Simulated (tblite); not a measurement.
Saddle-point search of C₅H₈BFSe

The run: saddle-point search of C₅H₈BFSe, SMILES C=CB[C@@H]1C[C@@H](F)[Se]1. Method and program: GFN2-xTB saddle search (eigenvector following) and harmonic vibrations, gas phase (tblite 0.8.0).

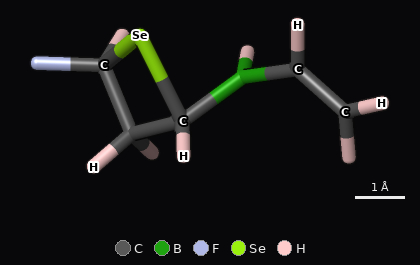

The input geometry (stick view, seen at a tilt).

### Input
```
{"job": {"xc": "GFN2-xTB", "basis": "xTB", "kind": "saddle"}, "charge": 0, "multiplicity": 1}
C      3.039913    -0.279745     0.566221
C      2.129388    -0.141296    -0.387037
B      0.611416    -0.497526    -0.268688
C     -0.358671     0.492302     0.440083
C     -1.818263     0.099321     0.671607
C     -2.292861     0.077631    -0.773147
F     -3.488493     0.686121    -0.978764
Se    -0.739438     1.148027    -1.452762
H      2.782839    -0.663283     1.541100
H      4.081012    -0.037319     0.419742
H      2.472787     0.231902    -1.348758
H      0.204920    -1.525985    -0.662668
H      0.018778     1.287837     1.078664
H     -1.943564    -0.848884     1.196223
H     -2.363637     0.875364     1.211177
H     -2.336127    -0.904470    -1.252994
```

The first line tells a small driver script what to run in tblite; the rest is the geometry in Å.

Run on 1 CPU thread, shared host.

Launched with:
```bash
OMP_NUM_THREADS=1 python <driver script> task.json out
```

### Output
```
step      E/eV     max force
  0    -649.03884   0.0440
  1    -649.03538   0.0761
  2    -649.03222   0.1599
  3    -649.03452   0.0234
  4    -649.03341   0.0462
  5    -649.03292   0.0528
  6    -649.03303   0.0033
lowest wavenumbers (cm-1): -92.7 63.3 70.4 110.8 190.3 237.8
```

### Trajectory as extended XYZ (Å, eV, eV/Å), 7 frames, from step=0 to step=6
```
16
Properties=species:S:1:pos:R:3:forces:R:3 step=0 energy=-649.03884
C     3.0399   -0.2797    0.5662   -0.0330   0.0110  -0.0270
C     2.1294   -0.1413   -0.3870    0.0290  -0.0030   0.0270
B     0.6114   -0.4975   -0.2687   -0.0020  -0.0010  -0.0030
C    -0.3587    0.4923    0.4401    0.0010  -0.0030   0.0030
C    -1.8183    0.0993    0.6716    0.0010  -0.0010   0.0020
C    -2.2929    0.0776   -0.7731    0.0030   0.0010   0.0010
F    -3.4885    0.6861   -0.9788    0.0020  -0.0010   0.0000
Se   -0.7394    1.1480   -1.4528    0.0020   0.0030   0.0050
H     2.7828   -0.6633    1.5411   -0.0090   0.0140   0.0060
H     4.0810   -0.0373    0.4197   -0.0040  -0.0030  -0.0030
H     2.4728    0.2319   -1.3488    0.0030  -0.0130  -0.0080
H     0.2049   -1.5260   -0.6627   -0.0050   0.0020  -0.0090
H     0.0188    1.2878    1.0787    0.0050  -0.0070   0.0060
H    -1.9436   -0.8489    1.1962    0.0000  -0.0010   0.0010
H    -2.3636    0.8754    1.2112    0.0010   0.0000   0.0000
H    -2.3361   -0.9045   -1.2530    0.0070   0.0010  -0.0010
16
Properties=species:S:1:pos:R:3:forces:R:3 step=1 energy=-649.03538
C     3.0445   -0.3143    0.5531   -0.0680   0.0030  -0.0340
C     2.1242   -0.1161   -0.3810    0.0690   0.0010   0.0280
B     0.6064   -0.4780   -0.2632    0.0020  -0.0030  -0.0040
C    -0.3647    0.5113    0.4456   -0.0010   0.0000  -0.0020
C    -1.8234    0.1156    0.6749   -0.0090  -0.0010  -0.0030
C    -2.2834    0.0572   -0.7741   -0.0050  -0.0020   0.0050
F    -3.4860    0.6426   -1.0054    0.0160  -0.0070   0.0050
Se   -0.7376    1.1355   -1.4588    0.0000   0.0000   0.0060
H     2.7969   -0.7564    1.5075    0.0010   0.0370  -0.0570
H     4.0840   -0.0627    0.4106   -0.0040  -0.0010   0.0040
H     2.4560    0.3195   -1.3228   -0.0070  -0.0360   0.0590
H     0.2046   -1.5144   -0.6417    0.0000   0.0030  -0.0030
H     0.0096    1.3136    1.0773    0.0010  -0.0050   0.0010
H    -1.9484   -0.8202    1.2221    0.0000   0.0070  -0.0060
H    -2.3779    0.9024    1.1900    0.0060  -0.0110  -0.0050
H    -2.3049   -0.9356   -1.2340    0.0000   0.0150   0.0060
16
Properties=species:S:1:pos:R:3:forces:R:3 step=2 energy=-649.03222
C     3.0590   -0.3471    0.5424   -0.1320   0.0000  -0.0580
C     2.1239   -0.0949   -0.3657    0.1350   0.0040   0.0400
B     0.6081   -0.4657   -0.2460    0.0030  -0.0060  -0.0030
C    -0.3725    0.5307    0.4404    0.0020   0.0020  -0.0060
C    -1.8288    0.1269    0.6716   -0.0050  -0.0010  -0.0050
C    -2.2851    0.0443   -0.7773    0.0020  -0.0020   0.0070
F    -3.4900    0.6196   -1.0198    0.0060  -0.0020   0.0030
Se   -0.7438    1.1198   -1.4754    0.0020  -0.0020   0.0090
H     2.8269   -0.8461    1.4750    0.0110   0.0730  -0.1330
H     4.0951   -0.0816    0.3997   -0.0080  -0.0030   0.0110
H     2.4392    0.4023   -1.2858   -0.0190  -0.0730   0.1410
H     0.2136   -1.5129   -0.6032    0.0020   0.0120   0.0020
H    -0.0068    1.3463    1.0607   -0.0010  -0.0100  -0.0070
H    -1.9477   -0.8023    1.2312    0.0000   0.0060  -0.0040
H    -2.3907    0.9160    1.1746    0.0030  -0.0060  -0.0030
H    -2.3004   -0.9552   -1.2224    0.0000   0.0100   0.0040
16
Properties=species:S:1:pos:R:3:forces:R:3 step=3 energy=-649.03452
C     3.0491   -0.3275    0.5476   -0.0210   0.0020  -0.0090
C     2.1238   -0.1074   -0.3749    0.0200  -0.0010   0.0070
B     0.6067   -0.4726   -0.2569    0.0000  -0.0020  -0.0020
C    -0.3676    0.5192    0.4440    0.0010  -0.0010   0.0000
C    -1.8254    0.1205    0.6739   -0.0020  -0.0010  -0.0010
C    -2.2830    0.0515   -0.7750   -0.0010   0.0000   0.0020
F    -3.4868    0.6315   -1.0115    0.0040   0.0000   0.0020
Se   -0.7395    1.1295   -1.4646    0.0000   0.0010   0.0030
H     2.8063   -0.7917    1.4912   -0.0010   0.0170  -0.0160
H     4.0875   -0.0710    0.4064   -0.0020   0.0010   0.0020
H     2.4500    0.3523   -1.3056   -0.0010  -0.0160   0.0170
H     0.2077   -1.5131   -0.6269   -0.0010   0.0010  -0.0030
H     0.0035    1.3264    1.0714    0.0010  -0.0040   0.0010
H    -1.9483   -0.8121    1.2265    0.0000   0.0010  -0.0020
H    -2.3831    0.9084    1.1832    0.0020  -0.0030   0.0000
H    -2.3009   -0.9439   -1.2285    0.0000   0.0040   0.0010
16
Properties=species:S:1:pos:R:3:forces:R:3 step=4 energy=-649.03341
C     3.0564   -0.3445    0.5416   -0.0320   0.0000  -0.0110
C     2.1235   -0.0962   -0.3662    0.0330   0.0020   0.0040
B     0.6079   -0.4683   -0.2480    0.0000  -0.0010  -0.0020
C    -0.3712    0.5282    0.4401    0.0020  -0.0010  -0.0020
C    -1.8279    0.1267    0.6719   -0.0010  -0.0010  -0.0010
C    -2.2845    0.0449   -0.7766    0.0000   0.0000   0.0020
F    -3.4888    0.6217   -1.0185    0.0020   0.0000   0.0010
Se   -0.7420    1.1187   -1.4748    0.0000   0.0000   0.0030
H     2.8221   -0.8416    1.4712    0.0030   0.0240  -0.0360
H     4.0924   -0.0772    0.4023   -0.0040  -0.0010   0.0040
H     2.4404    0.3995   -1.2825   -0.0060  -0.0240   0.0390
H     0.2131   -1.5146   -0.6058    0.0000   0.0040  -0.0010
H    -0.0038    1.3426    1.0605    0.0000  -0.0040  -0.0010
H    -1.9482   -0.8022    1.2315    0.0000   0.0010  -0.0020
H    -2.3884    0.9165    1.1750    0.0010  -0.0020   0.0000
H    -2.3011   -0.9542   -1.2218    0.0000   0.0030   0.0010
16
Properties=species:S:1:pos:R:3:forces:R:3 step=5 energy=-649.03292
C     3.0646   -0.3617    0.5346   -0.0390   0.0010  -0.0160
C     2.1233   -0.0853   -0.3565    0.0400   0.0010   0.0080
B     0.6094   -0.4634   -0.2373    0.0000   0.0000   0.0000
C    -0.3752    0.5380    0.4361    0.0020  -0.0010  -0.0030
C    -1.8307    0.1326    0.6696   -0.0010   0.0000  -0.0010
C    -2.2861    0.0386   -0.7786    0.0010  -0.0010   0.0020
F    -3.4911    0.6118   -1.0257    0.0020   0.0000   0.0010
Se   -0.7451    1.1088   -1.4847    0.0010  -0.0010   0.0030
H     2.8393   -0.8901    1.4492    0.0040   0.0240  -0.0420
H     4.0982   -0.0849    0.3969   -0.0040  -0.0010   0.0050
H     2.4306    0.4447   -1.2570   -0.0070  -0.0250   0.0460
H     0.2187   -1.5154   -0.5826    0.0010   0.0040   0.0010
H    -0.0124    1.3598    1.0495    0.0000  -0.0040  -0.0030
H    -1.9477   -0.7928    1.2354    0.0000   0.0020  -0.0010
H    -2.3946    0.9236    1.1669    0.0010  -0.0010  -0.0010
H    -2.3012   -0.9640   -1.2159    0.0000   0.0030   0.0010
16
Properties=species:S:1:pos:R:3:forces:R:3 step=6 energy=-649.03303
C     3.0668   -0.3662    0.5320   -0.0010   0.0000   0.0000
C     2.1229   -0.0825   -0.3527    0.0020   0.0010  -0.0010
B     0.6102   -0.4645   -0.2339    0.0000   0.0000   0.0000
C    -0.3758    0.5394    0.4335    0.0000   0.0000   0.0000
C    -1.8312    0.1347    0.6685    0.0000   0.0000   0.0000
C    -2.2872    0.0372   -0.7791    0.0000   0.0000   0.0000
F    -3.4916    0.6110   -1.0273    0.0000   0.0000   0.0000
Se   -0.7454    1.1036   -1.4888    0.0000   0.0000   0.0000
H     2.8449   -0.9065    1.4389    0.0010   0.0010  -0.0030
H     4.0990   -0.0831    0.3968   -0.0010   0.0000   0.0010
H     2.4263    0.4610   -1.2447   -0.0010  -0.0010   0.0030
H     0.2209   -1.5183   -0.5746    0.0000   0.0000   0.0000
H    -0.0133    1.3633    1.0441    0.0000   0.0000   0.0000
H    -1.9481   -0.7893    1.2366    0.0000   0.0000   0.0000
H    -2.3948    0.9269    1.1643    0.0000   0.0000   0.0000
H    -2.3036   -0.9666   -1.2136    0.0000   0.0000   0.0000
```

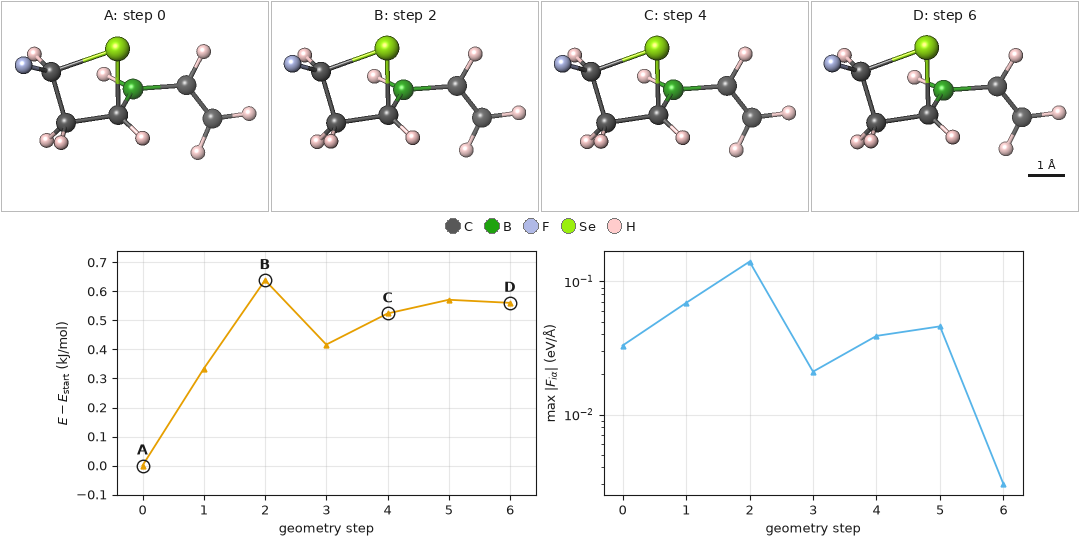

Frames of the saddle-point search (ball-and-stick view, seen at a tilt) above the curves, on which the letters mark them (steps are counted from 0).

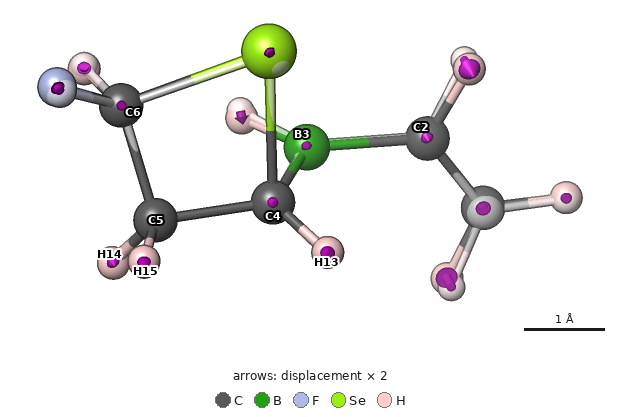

Start (faint) and end (solid) with the displacements as pink arrows, magnified 2 times (ball-and-stick view, seen at a tilt). The two geometries are laid on each other by the best rigid fit. Over 6 geometry steps the energy rises by 0.56 kJ/mol. The largest force component goes from 0.033 to 0.003 eV/Å. H9 moves most after the best rigid fit: 0.27 Å. Largest moves by element: H 0.27 Å, C 0.10 Å, F 0.09 Å, Se 0.06 Å, B 0.05 Å. (Atoms are counted from 1 in the order of the input.)

### Summary

| quantity | value |
| --- | --- |
| outcome | converged |
| total energy | −649.0330 eV |
| point group | C1 |
| wall time | 4 s |
| peak memory | 0.2 GiB |

Hardware used: one thread of Arm Neoverse V1. The machine was shared with other jobs.
